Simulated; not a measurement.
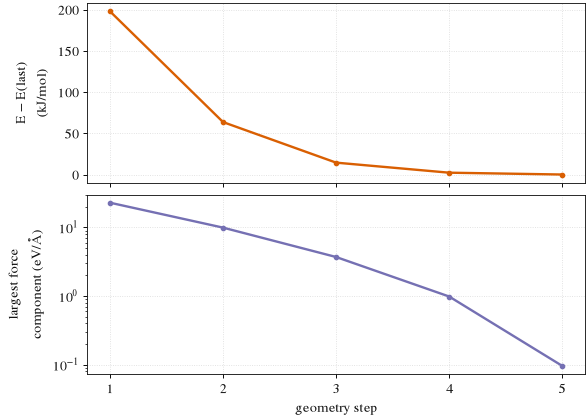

History of a geometry optimisation.

```
crystal:
  periodic: [false, false, false]
  atoms:
    - {symbol: Li, position_ang: [1.558603, -0.099961, 1.257162]}
    - {symbol: C, position_ang: [-0.118977, -0.044723, -0.221464]}
    - {symbol: F, position_ang: [-0.378098, 0.982044, -0.405239]}
    - {symbol: H, position_ang: [-0.897105, -0.727623, -0.569714]}
basis:
  gaussian: {orbitals: def2-SVP}
total_charge: 1
hamiltonian: {xc: {name: revPBE}, dispersion: d4}
relax: {f_tol: 0.05, max_steps: 5, max_displacement: 0.05}
```

Run as:
```bash
dft run in.yaml --threads 2 --pin off --events-out ev --progress --plain --max-ram 3481MiB
```

**How did it end, and what did it gain?**

It had not finished: it stopped at geometry 5. The energy fell by about 200 kJ/mol from the first step to the last. The largest force on an atom goes from about 23 eV/Å at the start to 0.096 eV/Å at the end.

Timing: the calculation behind this (4 atoms in its input) lasted 2.4 s of wall time on 2 threads of Arm Neoverse V1. The host was shared, so the time is rough. The program was a development build.
